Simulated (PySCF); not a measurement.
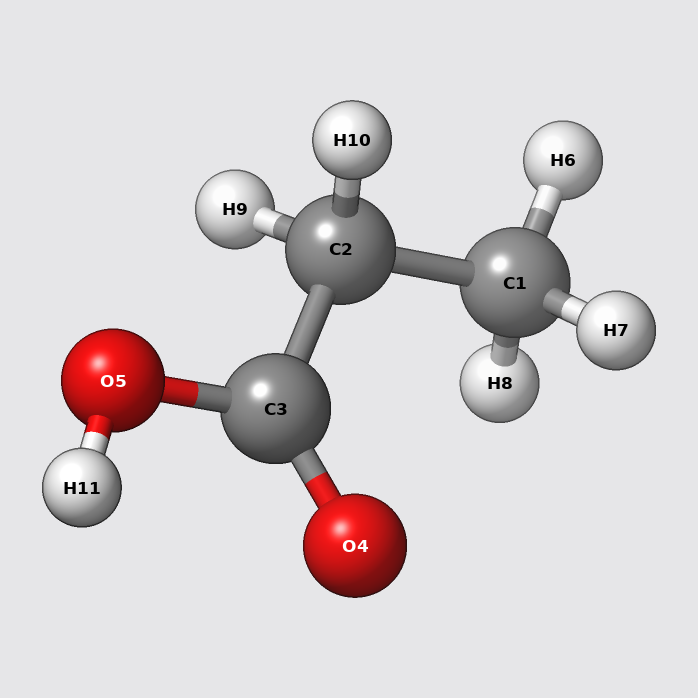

Computed geometry: PBE0-D3(BJ)/def2-TZVP optimisation. No frequency run is at hand to confirm it as a minimum. Method: GIAO ωB97X-D/pcSseg-2 NMR shielding, non-relativistic, gas phase (PySCF 2.14.0), and the same with a continuum solvent (IEF-PCM, Bondi radii x 1.2, gas-phase geometry).

How do dipole (D), HOMO–LUMO gap (eV), σ(O4) (ppm), σ(H11) (ppm), σ(C3) (ppm) change in chloroform (ε = 4.7)?

```
    medium  dipole (D)  HOMO–LUMO gap (eV)  σ(O4) (ppm)  σ(H11) (ppm)  σ(C3) (ppm)
 gas phase        1.68               12.14        −97.1         25.64          0.0
chloroform        2.09               12.26        −73.7         24.98         −3.2
```

Two timed runs behind this (wB97X-D/pcSseg-2 NMR shielding; inputs of 11 atoms) took 25 s of wall time each, on one thread of Arm Neoverse V2. The hosts were shared with other jobs.
